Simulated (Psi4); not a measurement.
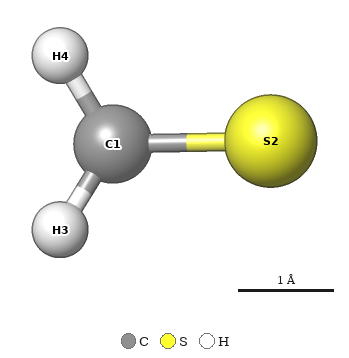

**Figure 1.** The structure (ball-and-stick view, seen on its broad side; atoms are numbered from 1 in the order of the input).

# Polarizability calculation, with input and output: CH₂S (charge −1)

The run: polarizability calculation of CH₂S, charge −1, multiplicity 2, SMILES [CH2][S-]. Method and program: HF/aug-cc-pVTZ, UHF (Psi4 1.11).

The run did not end well. The geometry comes from this level: GFN2-xTB.

## The input (input.dat)
```
memory 1600 MB

molecule {
  -1 2
  C
  S 1 1.701408
  H 1 1.088443 2 117.68665
  H 1 1.088418 3 115.3053 2 -145.95484
  symmetry c1
}

set {
  reference          uhf
  scf_type           df
  ints_tolerance     1e-14
  damping_percentage 60
  maxiter            80
}

result = properties('hf/aug-cc-pVTZ', properties=['dipole_polarizabilities'])
```

Machine: 1 thread of AMD EPYC (Zen 3), 24 GiB of memory available, shared host.

Launch command:
```bash
psi4 -i input.dat -o output.dat -n 1
```

## Output
```
Psi4 1.11 release

   => Loading Basis Set <=

    Name: AUG-CC-PVTZ
    Role: ORBITAL
    Keyword: BASIS

         ---------------------------------------------------------
                                   SCF
                              UHF Reference
                        1 Threads,   1525 MiB Core
         ---------------------------------------------------------

  ==> Geometry <==

    Molecular point group: c1
    Full point group: C1

    Geometry (in Angstrom), charge = -1, multiplicity = 2:

       Center              X                  Y                   Z               Mass
    ------------   -----------------  -----------------  -----------------  -----------------
         C           -0.012072487711    -0.003791862607    -1.160703098749    12.000000000000
         S           -0.012072487711    -0.003791862607     0.540704901251    31.972071174400
         H           -0.012072487711     0.960026493464    -1.666432612174     1.007825032230
         H            0.538803092613    -0.794585025822    -1.666505442298     1.007825032230

  Running in c1 symmetry.

  Rotational constants: A =      9.18881  B =      0.53906  C =      0.51322 [cm^-1]
  Rotational constants: A = 275473.65009  B =  16160.47524  C =  15386.06409 [MHz]
  Nuclear repulsion =   43.011189508693114

  Charge       = -1
  Multiplicity = 2
  Electrons    = 25
  Nalpha       = 13
  Nbeta        = 12

  ==> Algorithm <==

  SCF Algorithm Type is DF.
  DIIS enabled.
  MOM disabled.
  Fractional occupation disabled.
  Guess Type is SAD.
  Energy threshold   = 1.00e-06
  Density threshold  = 1.00e-06
  Integral threshold = 1.00e-14

  ==> Primary Basis <==

  Basis Set: AUG-CC-PVTZ
    Blend: AUG-CC-PVTZ
    Number of shells: 48
    Number of basis functions: 142
    Number of Cartesian functions: 164
    Spherical Harmonics?: true
    Max angular momentum: 3

   => Loading Basis Set <=

    Name: (AUG-CC-PVTZ AUX)
    Role: JKFIT
    Keyword: DF_BASIS_SCF

  ==> Integral Setup <==

  DFHelper Memory: AOs need 0.056 GiB; user supplied 1.118 GiB.
  SCF_SUBTYPE=INCORE selected. In-core MEM_DF algorithm will be used.
  Using in-core AOs.

  ==> MemDFJK: Density-Fitted J/K Matrices <==

    J tasked:                   Yes
    K tasked:                   Yes
    wK tasked:                   No
    Memory [MiB]:              1144
    Algorithm:                 Core
    Schwarz Cutoff:           1E-14
    Mask sparsity (%):       0.0000
    Fitting Condition:        1E-10

   => Auxiliary Basis Set <=

  Basis Set: (AUG-CC-PVTZ AUX)
    Blend: AUG-CC-PVTZ-JKFIT
    Number of shells: 100
    Number of basis functions: 342
    Number of Cartesian functions: 421
    Spherical Harmonics?: true
    Max angular momentum: 4

  Minimum eigenvalue in the overlap matrix is 1.0574747090E-04.
  Reciprocal condition number of the overlap matrix is 1.2582341957E-05.
    Using symmetric orthogonalization.

  ==> Pre-Iterations <==

  SCF Guess: Superposition of Atomic Densities via on-the-fly atomic UHF (no occupation information).

   -------------------------
    Irrep   Nso     Nmo
   -------------------------
     A        142     142
   -------------------------
    Total     142     142
   -------------------------

  ==> Iterations <==

                           Total Energy        Delta E     RMS |[F,P]|

   @DF-UHF iter SAD:  -435.84483667951736   -4.35845e+02   0.00000e+00
   @DF-UHF iter   1:  -436.45756699653896   -6.12730e-01   2.67633e-03 DIIS/ADIIS
   @DF-UHF iter   2:  -436.53355839141017   -7.59914e-02   1.46794e-03 DIIS/ADIIS/DAMP=60%
   @DF-UHF iter   3:  -436.05233415691259    4.81224e-01   6.42929e-04 DIIS/ADIIS/DAMP=60%
   @DF-UHF iter   4:  -436.37404754880640   -3.21713e-01   7.46581e-04 DIIS/ADIIS/DAMP=60%
   @DF-UHF iter   5:  -436.43918589095472   -6.51383e-02   5.81289e-04 DIIS/ADIIS/DAMP=60%
   @DF-UHF iter   6:  -436.38430928574104    5.48766e-02   4.55517e-04 DIIS/ADIIS/DAMP=60%
   @DF-UHF iter   7:  -436.55848573256981   -1.74176e-01   5.16349e-04 DIIS/ADIIS/DAMP=60%
   @DF-UHF iter   8:  -436.49180266263318    6.66831e-02   3.47986e-04 DIIS/ADIIS/DAMP=60%
   @DF-UHF iter   9:  -436.46285197080573    2.89507e-02   2.81259e-04 DIIS/ADIIS/DAMP=60%
[... 61 lines of further cycles ...]
   @DF-UHF iter  71:  -436.56041529383947   -6.06418e-04   9.12422e-05 DIIS/DAMP=60%
   @DF-UHF iter  72:  -436.55965110412194    7.64190e-04   5.18492e-05 DIIS/DAMP=60%
   @DF-UHF iter  73:  -436.55980700612560   -1.55902e-04   7.98287e-05 DIIS/DAMP=60%
   @DF-UHF iter  74:  -436.56081752522107   -1.01052e-03   9.92196e-05 DIIS/DAMP=60%
   @DF-UHF iter  75:  -436.56248669758980   -1.66917e-03   1.20850e-04 DIIS/ADIIS/DAMP=60%
   @DF-UHF iter  76:  -436.56089079795112    1.59590e-03   7.62701e-05 DIIS/DAMP=60%
   @DF-UHF iter  77:  -436.55908626364231    1.80453e-03   4.85753e-05 DIIS/DAMP=60%
   @DF-UHF iter  78:  -436.55951837568932   -4.32112e-04   5.78147e-05 DIIS/DAMP=60%
   @DF-UHF iter  79:  -436.55747667337755    2.04170e-03   3.96221e-05 DIIS/DAMP=60%
   @DF-UHF iter  80:  -436.55688149900709    5.95174e-04   4.25607e-05 DIIS/DAMP=60%

PsiException: Could not converge SCF iterations in 80 iterations.

  Failed to converge.

psi4.driver.p4util.exceptions.SCFConvergenceError: Could not converge SCF iterations in 80 iterations.

Printing out the relevant lines from the Psithon --> Python processed input file:
    core.set_global_option("REFERENCE", "uhf")
    core.set_global_option("SCF_TYPE", "df")
    core.set_global_option("INTS_TOLERANCE", 1e-14)
    core.set_global_option("DAMPING_PERCENTAGE", 60)
    core.set_global_option("MAXITER", 80)
--> result = properties('hf/aug-cc-pVTZ', properties=['dipole_polarizabilities'])

!------------------------------------------------------!
!                                                      !
!  Could not converge SCF iterations in 80 iterations. !
!                                                      !
!------------------------------------------------------!

    Psi4 run time: 0:00:08.10
```

## Outcome

```csv
quantity,value
outcome,not converged
wall time,9.6 s
peak memory,0.34 GiB
```

## Diagnosis

Settings chosen away from the usual ones: ints_tolerance set to 1e-14; damping_percentage set to 60. The run did not converge: “Could not converge SCF iterations in 80 iterations.” Its last values are not results.
